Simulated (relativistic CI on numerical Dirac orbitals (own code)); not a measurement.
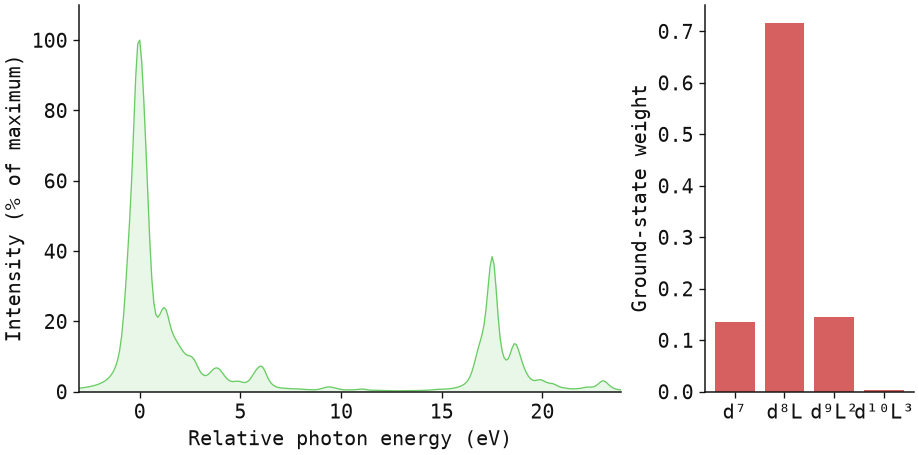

L₂,₃ X-ray absorption of nominal Ni³⁺ (d⁷) with Δ = −2.4, U_dd = 7.1, U_pd = 8.8, 10Dq = 0.7 (ligand 1.4), V(eg) = 1.85, V(t2g) = −0.98 eV, final-state hopping scaled by 0.9. Charge-transfer multiplet model of a cubic metal–ligand cluster, up to 3 ligand holes (L), atomic integrals computed for Dirac–Coulomb–Breit ions and scaled by 0.9, 20 K, Voigt broadening (Lorentzian 0.4 eV, Gaussian 0.3 eV). Energies are counted from the highest peak in the lower part of the range.

> What does the figure show?

The main maxima lie at 0.0 eV (100), 1.2 eV (24), 6.0 eV (7), 17.5 eV (38) and 18.6 eV (14), heights in % of the largest. The features below about 13 eV belong to the L₃ edge, those above mostly to the L₂ edge. The ground state is 14 % d⁷, 72 % d⁸L and 15 % d⁹L², with 8.02 d electrons and S = 0.52.
